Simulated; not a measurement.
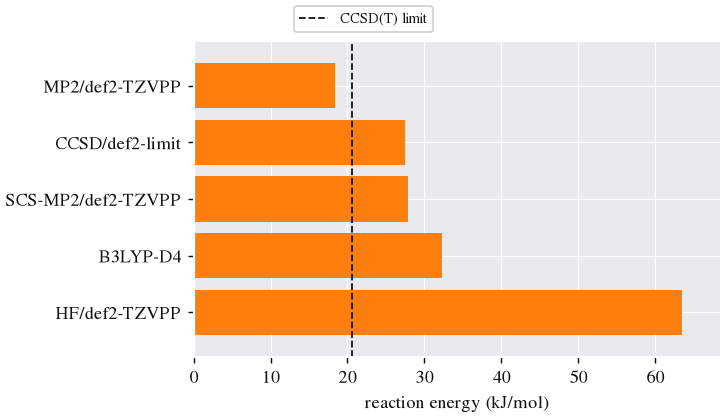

Electronic reaction energy of CH₄B₂O₂ (BOB1CO1) + AlHSF₂ ([F][Al]([F])[SH]) → AlBH₂SF₂ (B[S][Al]([F])[F]) + CH₃BO₂ (OB1CO1) (SMILES in brackets) at several levels (functionals in def2-TZVPP unless a basis is named), isolated molecules at PBE0-D4 triple-zeta geometries, minima by their frequencies, no zero-point or thermal terms. The line is frozen-core CCSD(T) at the basis limit (MP2 extrapolated from triple and quadruple zeta, plus CCSD(T) less MP2 in a smaller set). The distance of MP2/def2-TZVPP and SCS-MP2/def2-TZVPP to the limit includes basis error.

What range do the values span, the line included?

From 18.4 kJ/mol (MP2/def2-TZVPP) to 63.5 kJ/mol (HF/def2-TZVPP).

Give the values.

```
             level  kJ/mol  less CCSD(T) limit
    MP2/def2-TZVPP    18.4                −2.2
   CCSD/def2-limit    27.5                 7.0
SCS-MP2/def2-TZVPP    27.9                 7.3
          B3LYP-D4    32.3                11.7
     HF/def2-TZVPP    63.5                42.9
     CCSD(T) limit    20.6                 0.0
```

Known limits of this run: one conformer of each flexible molecule.
